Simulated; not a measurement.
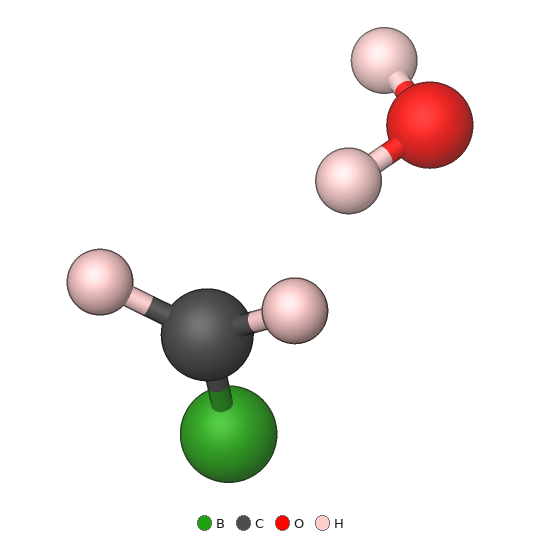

The species is neutral and a spin doublet. The geometry was computed by an optimisation with PBE0-D4/def2-TZVP. No frequency run is at hand to confirm it as a minimum.

> Count the atoms of each element.

CH4BO, 7 atoms: 1 carbon, 4 hydrogen, 1 boron and 1 oxygen. Judged by distances it falls into 2 fragments: CH2B, H2O.

> How many bonds of each kind are drawn?

2 O–H, 2 C–H, 1 C–B. Sticks follow a distance rule.

> Which point group does it belong to?

C1.

> How many atoms are distinct by symmetry?

7: 1 B, 1 C, 1 O, 1 H, 1 H, 1 H, 1 H.

Run time: the PBE0-D4/def2-TZVP run behind this (7 atoms in its input) took 2.2 min (wall time) on 2 threads of Arm Neoverse V1. The host was shared, so the time is rough. The program was a development build.
